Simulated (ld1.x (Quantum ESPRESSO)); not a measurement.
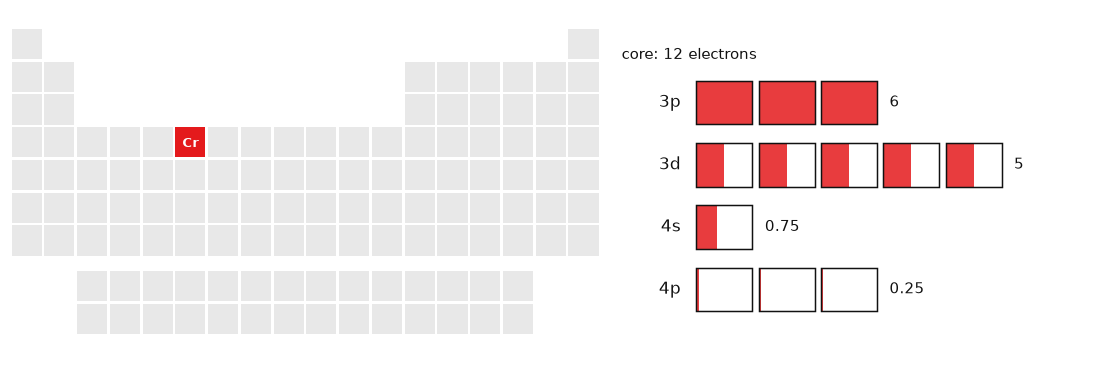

**Figure 1.** Left, the place of chromium in the periodic table; right, the valence shells of the reference configuration: a box for each of the 2l + 1 orbitals, shaded by the share of the shell that is filled, with the electron count at the right.

# Cr: pseudopotential generation (part 1 of 2)

Chromium (Cr, Z = 24), core [Ne] 3s2, reference valence 3p6 3d5 4s0.75 4p0.25, valence charge 12. Computed at this level: TM potential, PBEsol, scalar-relativistic, made with ld1.x (Quantum ESPRESSO) 7.5.

**Input file**
```
 &input
   title='Cr', zed=24., rel=1, dft='PBESOL', iswitch=3,
   config='[Ar] 3d5 4s0.75 4p0.25',
   nld=3, rlderiv=2.75, eminld=-5.0, emaxld=5.0, deld=0.02
 /
 &inputp
   pseudotype=2, tm=.true., lloc=-1, rcloc=1.20,
   nlcc=.true., rcore=0.75,
   file_pseudopw='Cr.UPF', file_wfcaegen='ae.wfc', file_wfcncgen='nc.wfc', file_beta='beta', file_chi='chi'
 /
3
4S  1  0   0.75   0.00  2.55  2.55  0.0
3P  2  1   6.00   0.00  1.45  1.45  0.0
3D  3  2   5.00   0.00  1.45  1.45  0.0
 &test
   configts(1)='3p6 3d5 4s0.75 4p0.25'
 /
```

**Input of the test run**
```
 &input
   title='Cr', zed=24., rel=1, dft='PBESOL', iswitch=2,
   config='[Ar] 3d5 4s0.75 4p0.25'
 /
 &test
   file_pseudo='Cr.UPF', nconf=8,
   configts(1)='3p6 3d5 4s0.75 4p0.25',
   configts(2)='3p6 3d5 4s1 4p0',
   configts(3)='3p6 3d5 4s0 4p0',
   configts(4)='3p6 3d4 4s0 4p0',
   configts(5)='3p6 3d2 4s0 4p0',
   configts(6)='3p5 3d5 4s1 4p0',
   configts(7)='3p6 3d5.5 4s0.5 4p0',
   configts(8)='3p6 3d6 4s0 4p0'
 /
```

Run as:
```bash
ld1.x < Cr.in > Cr.out
```

**The program's output**
```
     Program LD1 v.7.5
     --------------------------- All-electron run ----------------------------

     Cr
     scalar relativistic calculation

     atomic number is 24.00
     dft =PBESOL   lsd =0 sic =0 latt =0  beta=0.20 tr2=1.0E-14
     Exchange-correlation= PBESOL
                           (   1   4  10   8   0   0   0)
     mesh =1183 r(mesh) =  99.18097 a.u. xmin = -7.00 dx = 0.01250
     1 Ry =  13.60569312 eV, c = 137.03599908

     n l     nl                  e(Ry)          e(Ha)          e(eV)
     1 0     1S 1( 2.00)      -431.7840      -215.8920     -5874.7212
     2 0     2S 1( 2.00)       -48.9998       -24.4999      -666.6757
     2 1     2P 1( 6.00)       -41.2054       -20.6027      -560.6281
     3 0     3S 1( 2.00)        -5.4493        -2.7247       -74.1417
     3 1     3P 1( 6.00)        -3.3598        -1.6799       -45.7121
     3 2     3D 1( 5.00)        -0.2418        -0.1209        -3.2904
     4 0     4S 1( 0.75)        -0.3142        -0.1571        -4.2748
     4 1     4P 1( 0.25)        -0.0862        -0.0431        -1.1722

     final scf error:  5.6E-15 reached in  32 iterations

     Etot =   -2098.850509 Ry,   -1049.425254 Ha,  -28556.315931 eV

     Ekin =    2119.830490 Ry,    1059.915245 Ha,   28841.763118 eV
     Encl =   -5010.529156 Ry,   -2505.264578 Ha,  -68171.722077 eV
     Eh   =     886.850544 Ry,     443.425272 Ha,   12066.216349 eV
     Exc  =     -95.002387 Ry,     -47.501193 Ha,   -1292.573321 eV

     normalization and overlap integrals

     s(1S/1S) =  1.000000  <r> =   0.0636  <r2> =    0.0054  r(max) =   0.0417
     s(2S/2S) =  1.000000  <r> =   0.2934  <r2> =    0.1017  r(max) =   0.2428
     s(2P/2P) =  1.000000  <r> =   0.2600  <r2> =    0.0832  r(max) =   0.1988
     s(3S/3S) =  1.000000  <r> =   0.9029  <r2> =    0.9423  r(max) =   0.7764
     s(3P/3P) =  1.000000  <r> =   0.9669  <r2> =    1.1059  r(max) =   0.7961
     s(3D/3D) =  1.000000  <r> =   1.5024  <r2> =    3.2405  r(max) =   0.8369
     s(4S/4S) =  1.000000  <r> =   3.3960  <r2> =   13.4501  r(max) =   2.7441
     s(4P/4P) =  1.000000  <r> =   5.1488  <r2> =   32.0523  r(max) =   3.8457

     ------------------------ End of All-electron run ------------------------

     --------------------- Generating NC pseudopotential ---------------------

      Generating local potential from pseudized AE potential:
      Matching radius rcloc =   1.2000

      Local pseudo, rcloc= 1.188 Estimated cut-off energy=    17.58 Ry

      Computing core charge for nlcc:

       r > 0.76 : true rho core
       r < 0.76 : rho core = a sin(br)/r    a=   4.85  b=   2.88

      Integrated core pseudo-charge :   2.78

      Wfc   4S  rcut= 2.578  Using Troullier-Martins method

      Wfc   3P  rcut= 1.451  Using Troullier-Martins method

      Wfc   3D  rcut= 1.451  Using Troullier-Martins method

     ------------------- End of pseudopotential generation -------------------

     --------------------------- All-electron run ----------------------------

     Cr
     scalar relativistic calculation

     atomic number is 24.00
     dft =PBESOL   lsd =0 sic =0 latt =0  beta=0.20 tr2=1.0E-14
     Exchange-correlation= PBESOL
                           (   1   4  10   8   0   0   0)
     mesh =1183 r(mesh) =  99.18097 a.u. xmin = -7.00 dx = 0.01250
     1 Ry =  13.60569312 eV, c = 137.03599908

     n l     nl                  e(Ry)          e(Ha)          e(eV)
     1 0     1S 1( 2.00)      -431.7840      -215.8920     -5874.7212
     2 0     2S 1( 2.00)       -48.9998       -24.4999      -666.6757
     2 1     2P 1( 6.00)       -41.2054       -20.6027      -560.6281
     3 0     3S 1( 2.00)        -5.4493        -2.7247       -74.1417
     3 1     3P 1( 6.00)        -3.3598        -1.6799       -45.7121
     3 2     3D 1( 5.00)        -0.2418        -0.1209        -3.2904
     4 0     4S 1( 0.75)        -0.3142        -0.1571        -4.2748
     4 1     4P 1( 0.25)        -0.0862        -0.0431        -1.1722

     final scf error:  5.6E-15 reached in  32 iterations

     Etot =   -2098.850509 Ry,   -1049.425254 Ha,  -28556.315931 eV

     Ekin =    2119.830490 Ry,    1059.915245 Ha,   28841.763118 eV
     Encl =   -5010.529156 Ry,   -2505.264578 Ha,  -68171.722077 eV
     Eh   =     886.850544 Ry,     443.425272 Ha,   12066.216349 eV
     Exc  =     -95.002387 Ry,     -47.501193 Ha,   -1292.573321 eV

     normalization and overlap integrals

     s(1S/1S) =  1.000000  <r> =   0.0636  <r2> =    0.0054  r(max) =   0.0417
     s(2S/2S) =  1.000000  <r> =   0.2934  <r2> =    0.1017  r(max) =   0.2428
     s(2P/2P) =  1.000000  <r> =   0.2600  <r2> =    0.0832  r(max) =   0.1988
     s(3S/3S) =  1.000000  <r> =   0.9029  <r2> =    0.9423  r(max) =   0.7764
     s(3P/3P) =  1.000000  <r> =   0.9669  <r2> =    1.1059  r(max) =   0.7961
     s(3D/3D) =  1.000000  <r> =   1.5024  <r2> =    3.2405  r(max) =   0.8369
     s(4S/4S) =  1.000000  <r> =   3.3960  <r2> =   13.4501  r(max) =   2.7441
     s(4P/4P) =  1.000000  <r> =   5.1488  <r2> =   32.0523  r(max) =   3.8457

     ------------------------ End of All-electron run ------------------------

     Computing logarithmic derivative in   2.76134
     Computing logarithmic derivative in   2.76134
     Computing the partial wave expansion
     R is outside the sphere for l=    0 j= 0.00
     R is outside the sphere for l=    1 j= 0.00
     R is outside the sphere for l=    2 j= 0.00

     ---------------------- Testing the pseudopotential ----------------------

     Cr
     scalar relativistic calculation

     atomic number is 24.00   valence charge is 12.00
     dft =PBESOL   lsd =0 sic =0 latt =0  beta=0.20 tr2=1.0E-14
     mesh =1183 r(mesh) =  99.18097 xmin = -7.00 dx = 0.01250

     n l     nl             e AE (Ry)        e PS (Ry)    De AE-PS (Ry)
     2 1     3P   1( 6.00)       -3.35978       -3.35979        0.00001
     3 2     3D   1( 5.00)       -0.24184       -0.24184       -0.00000
     1 0     4S   1( 0.75)       -0.31419       -0.31420        0.00000
     3 1     4P   1( 0.25)       -0.08616       -0.08576       -0.00039

     eps = 2.3E-16  iter = 11

     Etot =   -2098.850509 Ry,   -1049.425254 Ha,  -28556.315931 eV
     Etotps =  -122.897937 Ry,     -61.448969 Ha,   -1672.111622 eV

     Ekin =      76.974737 Ry,      38.487368 Ha,    1047.294646 eV
     Encl =    -272.735160 Ry,    -136.367580 Ha,   -3710.750885 eV
     Ehrt =     101.725746 Ry,      50.862873 Ha,    1384.049279 eV
     Ecxc =     -20.802733 Ry,     -10.401366 Ha,    -283.035600 eV
     (Ecc =      -2.995146 Ry,      -1.497573 Ha,     -40.751031 eV)
     Epseu=      -8.060527 Ry,      -4.030264 Ha,    -109.669062 eV

     ---------------------- End of pseudopotential test ----------------------
```

**Output of the test run (extracts)**
```
     ---------------------- Testing the pseudopotential ----------------------

     Cr
     scalar relativistic calculation

     atomic number is 24.00   valence charge is 12.00
     dft =PBESOL   lsd =0 sic =0 latt =0  beta=0.20 tr2=1.0E-14
     mesh =1183 r(mesh) =  99.18097 xmin = -7.00 dx = 0.01250

     n l     nl             e AE (Ry)        e PS (Ry)    De AE-PS (Ry)
     2 1     3P   1( 6.00)       -3.35978       -3.35979        0.00001
     3 2     3D   1( 5.00)       -0.24184       -0.24184       -0.00000
     1 0     4S   1( 0.75)       -0.31419       -0.31420        0.00000
     3 1     4P   1( 0.25)       -0.08616       -0.08576       -0.00039

     eps = 1.0E-15  iter = 11

     Etot =   -2098.850509 Ry,   -1049.425254 Ha,  -28556.315931 eV
     Etotps =  -122.897937 Ry,     -61.448969 Ha,   -1672.111618 eV

     Ekin =      76.974737 Ry,      38.487369 Ha,    1047.294652 eV
     Encl =    -272.735160 Ry,    -136.367580 Ha,   -3710.750884 eV
     Ehrt =     101.725746 Ry,      50.862873 Ha,    1384.049277 eV
     Ecxc =     -20.802733 Ry,     -10.401366 Ha,    -283.035600 eV
     (Ecc =      -2.995146 Ry,      -1.497573 Ha,     -40.751031 eV)
     Epseu=      -8.060527 Ry,      -4.030264 Ha,    -109.669063 eV

     ---------------------- End of pseudopotential test ----------------------

     ---------------------- Testing the pseudopotential ----------------------

     Cr
     scalar relativistic calculation

     atomic number is 24.00   valence charge is 12.00
     dft =PBESOL   lsd =0 sic =0 latt =0  beta=0.20 tr2=1.0E-14
     mesh =1183 r(mesh) =  99.18097 xmin = -7.00 dx = 0.01250

     n l     nl             e AE (Ry)        e PS (Ry)    De AE-PS (Ry)
     2 1     3P   1( 6.00)       -3.33220       -3.33331        0.00112
     3 2     3D   1( 5.00)       -0.21523       -0.21568        0.00045
     1 0     4S   1( 1.00)       -0.29513       -0.29500       -0.00013
     3 1     4P   1( 0.00)       -0.07013       -0.07081        0.00068

     eps = 1.6E-15  iter = 11

     Etot =   -2098.907094 Ry,   -1049.453547 Ha,  -28557.085811 eV
     Etotps =  -122.954525 Ry,     -61.477263 Ha,   -1672.881539 eV
     dEtot_ae =      -0.056585 Ry
     dEtot_ps =      -0.056588 Ry,   Delta E=       0.000003 Ry

     Ekin =      76.774827 Ry,      38.387413 Ha,    1044.574731 eV
     Encl =    -272.999306 Ry,    -136.499653 Ha,   -3714.344776 eV
     Ehrt =     102.041209 Ry,      51.020604 Ha,    1388.341371 eV
     Ecxc =     -20.817479 Ry,     -10.408739 Ha,    -283.236228 eV
     (Ecc =      -2.995146 Ry,      -1.497573 Ha,     -40.751031 eV)
     Epseu=      -7.953776 Ry,      -3.976888 Ha,    -108.216637 eV

     ---------------------- End of pseudopotential test ----------------------

     ---------------------- Testing the pseudopotential ----------------------

     Cr
     scalar relativistic calculation

     atomic number is 24.00   valence charge is 12.00
     dft =PBESOL   lsd =0 sic =0 latt =0  beta=0.20 tr2=1.0E-14
     mesh =1183 r(mesh) =  99.18097 xmin = -7.00 dx = 0.01250

     n l     nl             e AE (Ry)        e PS (Ry)    De AE-PS (Ry)
     2 1     3P   1( 6.00)       -3.84592       -3.84666        0.00073
     3 2     3D   1( 5.00)       -0.72348       -0.72678        0.00330
     1 0     4S   1( 0.00)       -0.72336       -0.73282        0.00946  !
     3 1     4P   1( 0.00)       -0.43085       -0.44072        0.00987  !

     eps = 9.9E-15  iter =  8

     Etot =   -2098.401970 Ry,   -1049.200985 Ha,  -28550.213258 eV
     Etotps =  -122.444922 Ry,     -61.222461 Ha,   -1665.948029 eV
     dEtot_ae =       0.448538 Ry
     dEtot_ps =       0.453015 Ry,   Delta E=      -0.004477 Ry

     Ekin =      77.791524 Ry,      38.895762 Ha,    1058.407603 eV
     Encl =    -267.180447 Ry,    -133.590224 Ha,   -3635.175173 eV
     Ehrt =      96.120111 Ry,      48.060056 Ha,    1307.780738 eV
     Ecxc =     -20.594197 Ry,     -10.297099 Ha,    -280.198330 eV
     (Ecc =      -2.995146 Ry,      -1.497573 Ha,     -40.751031 eV)
     Epseu=      -8.581912 Ry,      -4.290956 Ha,    -116.762866 eV

     ---------------------- End of pseudopotential test ----------------------

     ---------------------- Testing the pseudopotential ----------------------

     Cr
     scalar relativistic calculation

     atomic number is 24.00   valence charge is 12.00
     dft =PBESOL   lsd =0 sic =0 latt =0  beta=0.20 tr2=1.0E-14
     mesh =1183 r(mesh) =  99.18097 xmin = -7.00 dx = 0.01250

     n l     nl             e AE (Ry)        e PS (Ry)    De AE-PS (Ry)
     2 1     3P   1( 6.00)       -4.87384       -4.87712        0.00328
     3 2     3D   1( 4.00)       -1.67673       -1.67990        0.00316
     1 0     4S   1( 0.00)       -1.35405       -1.36374        0.00969  !
     3 1     4P   1( 0.00)       -0.97237       -0.98511        0.01274  !

     eps = 2.3E-17  iter = 10

     Etot =   -2097.224933 Ry,   -1048.612467 Ha,  -28534.198853 eV
     Etotps =  -121.264924 Ry,     -60.632462 Ha,   -1649.893336 eV
     dEtot_ae =       1.625575 Ry
     dEtot_ps =       1.633014 Ry,   Delta E=      -0.007438 Ry

     Ekin =      75.213882 Ry,      37.606941 Ha,    1023.336998 eV
     Encl =    -254.144951 Ry,    -127.072476 Ha,   -3457.818216 eV
     Ehrt =      85.438517 Ry,      42.719259 Ha,    1162.450247 eV
     Ecxc =     -19.754783 Ry,      -9.877392 Ha,    -268.777520 eV
     (Ecc =      -2.995146 Ry,      -1.497573 Ha,     -40.751031 eV)
     Epseu=      -8.017588 Ry,      -4.008794 Ha,    -109.084845 eV

     ---------------------- End of pseudopotential test ----------------------

     ---------------------- Testing the pseudopotential ----------------------

     Cr
     scalar relativistic calculation

     atomic number is 24.00   valence charge is 12.00
     dft =PBESOL   lsd =0 sic =0 latt =0  beta=0.20 tr2=1.0E-14
     mesh =1183 r(mesh) =  99.18097 xmin = -7.00 dx = 0.01250

     n l     nl             e AE (Ry)        e PS (Ry)    De AE-PS (Ry)
     2 1     3P   1( 6.00)       -7.59456       -7.62017        0.02561  !
     3 2     3D   1( 2.00)       -4.25988       -4.26615        0.00627  !
     1 0     4S   1( 0.00)       -2.96610       -2.96610        0.00000
     3 1     4P   1( 0.00)       -2.42671       -2.44644        0.01973  !

     eps = 4.6E-16  iter =  9

     Etot =   -2091.416819 Ry,   -1045.708410 Ha,  -28455.175436 eV
     Etotps =  -115.445754 Ry,     -57.722877 Ha,   -1570.719496 eV
     dEtot_ae =       7.433689 Ry
     dEtot_ps =       7.452183 Ry,   Delta E=      -0.018494 Ry

     Ekin =      63.461493 Ry,      31.730747 Ha,     863.437599 eV
     Encl =    -217.703582 Ry,    -108.851791 Ha,   -2962.008133 eV
     Ehrt =      60.686020 Ry,      30.343010 Ha,     825.675367 eV
     Ecxc =     -17.184090 Ry,      -8.592045 Ha,    -233.801453 eV
     (Ecc =      -2.995146 Ry,      -1.497573 Ha,     -40.751031 eV)
     Epseu=      -4.705595 Ry,      -2.352797 Ha,     -64.022876 eV

     ---------------------- End of pseudopotential test ----------------------

     ---------------------- Testing the pseudopotential ----------------------

     Cr
     scalar relativistic calculation

     atomic number is 24.00   valence charge is 12.00
     dft =PBESOL   lsd =0 sic =0 latt =0  beta=0.20 tr2=1.0E-14
     mesh =1183 r(mesh) =  99.18097 xmin = -7.00 dx = 0.01250

     n l     nl             e AE (Ry)        e PS (Ry)    De AE-PS (Ry)
     2 1     3P   1( 5.00)       -4.28712       -4.30051        0.01339  !
     3 2     3D   1( 5.00)       -1.08506       -1.09439        0.00934  !
     1 0     4S   1( 1.00)       -0.84993       -0.84753       -0.00240
     3 1     4P   1( 0.00)       -0.51953       -0.52307        0.00354

     eps = 4.8E-15  iter =  9

     Etot =   -2095.128062 Ry,   -1047.564031 Ha,  -28505.669459 eV
     Etotps =  -119.167753 Ry,     -59.583876 Ha,   -1621.359872 eV
     dEtot_ae =       3.722447 Ry
     dEtot_ps =       3.730184 Ry,   Delta E=      -0.007737 Ry

     Ekin =      79.356719 Ry,      39.678359 Ha,    1079.703163 eV
     Encl =    -260.079633 Ry,    -130.039816 Ha,   -3538.563670 eV
     Ehrt =      91.574794 Ry,      45.787397 Ha,    1245.938551 eV
     Ecxc =     -19.929863 Ry,      -9.964931 Ha,    -271.159598 eV
     (Ecc =      -2.995146 Ry,      -1.497573 Ha,     -40.751031 eV)
     Epseu=     -10.089770 Ry,      -5.044885 Ha,    -137.278319 eV

     ---------------------- End of pseudopotential test ----------------------

     ---------------------- Testing the pseudopotential ----------------------

     Cr
     scalar relativistic calculation

     atomic number is 24.00   valence charge is 12.00
     dft =PBESOL   lsd =0 sic =0 latt =0  beta=0.20 tr2=1.0E-14
     mesh =1183 r(mesh) =  99.18097 xmin = -7.00 dx = 0.01250

     n l     nl             e AE (Ry)        e PS (Ry)    De AE-PS (Ry)
     2 1     3P   1( 6.00)       -3.23737       -3.23693       -0.00044
     3 2     3D   1( 5.50)       -0.14277       -0.14347        0.00070
     1 0     4S   1( 0.50)       -0.27253       -0.27458        0.00204
     3 1     4P   1( 0.00)       -0.06094       -0.06253        0.00159

     eps = 4.9E-15  iter =  9

     Etot =   -2098.853951 Ry,   -1049.426976 Ha,  -28556.362771 eV
     Etotps =  -122.901105 Ry,     -61.450553 Ha,   -1672.154724 eV
     dEtot_ae =      -0.003443 Ry
     dEtot_ps =      -0.003168 Ry,   Delta E=      -0.000274 Ry

     Ekin =      77.713671 Ry,      38.856836 Ha,    1057.348363 eV
     Encl =    -274.390324 Ry,    -137.195162 Ha,   -3733.270547 eV
     Ehrt =     103.046744 Ry,      51.523372 Ha,    1402.022369 eV
     Ecxc =     -20.947637 Ry,     -10.473818 Ha,    -285.007117 eV
     (Ecc =      -2.995146 Ry,      -1.497573 Ha,     -40.751031 eV)
     Epseu=      -8.323559 Ry,      -4.161780 Ha,    -113.247792 eV

     ---------------------- End of pseudopotential test ----------------------

     ---------------------- Testing the pseudopotential ----------------------

     Cr
     scalar relativistic calculation

     atomic number is 24.00   valence charge is 12.00
     dft =PBESOL   lsd =0 sic =0 latt =0  beta=0.20 tr2=1.0E-14
     mesh =1183 r(mesh) =  99.18097 xmin = -7.00 dx = 0.01250

     n l     nl             e AE (Ry)        e PS (Ry)    De AE-PS (Ry)
     2 1     3P   1( 6.00)       -3.17258       -3.17200       -0.00058
     3 2     3D   1( 6.00)       -0.09639       -0.09838        0.00199
     1 0     4S   1( 0.00)       -0.25962       -0.26400        0.00438
     3 1     4P   1( 0.00)       -0.05825       -0.06070        0.00245

     eps = 3.1E-15  iter = 11

     Etot =   -2098.780141 Ry,   -1049.390070 Ha,  -28555.358530 eV
     Etotps =  -122.826307 Ry,     -61.413153 Ha,   -1671.137036 eV
     dEtot_ae =       0.070368 Ry
     dEtot_ps =       0.071630 Ry,   Delta E=      -0.001263 Ry

     Ekin =      78.455811 Ry,      39.227905 Ha,    1067.445684 eV
     Encl =    -275.344892 Ry,    -137.672446 Ha,   -3746.258102 eV
     Ehrt =     103.721504 Ry,      51.860752 Ha,    1411.202956 eV
     Ecxc =     -21.041354 Ry,     -10.520677 Ha,    -286.282203 eV
     (Ecc =      -2.995146 Ry,      -1.497573 Ha,     -40.751031 eV)
     Epseu=      -8.617376 Ry,      -4.308688 Ha,    -117.245371 eV

     ---------------------- End of pseudopotential test ----------------------
```

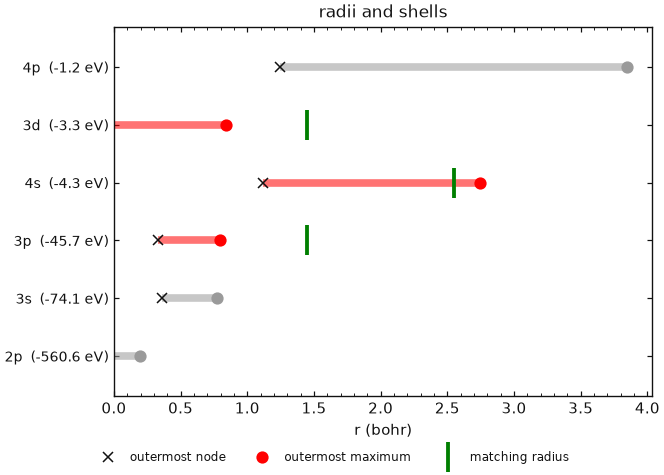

**Figure 2.** Outer shells of the all-electron reference atom: each bar runs from the outermost node (or the nucleus) to the outermost maximum of u(r); the tick is the radius chosen for the pseudo-wave. Shells without a tick have no pseudo-wave of their own. Levels, nodes and maxima are from ld1.x, scalar-relativistic.

- Radii against the shells: 3p: 1.45 bohr, outside the maximum; 4s: 2.55 bohr, between node and maximum; 3d: 1.45 bohr, outside the maximum.

(Continued in part 2.) Outcome of the run: generated, with a ghost state.

The calculation behind this took 1.2 s of wall time on one thread (processor not recorded).
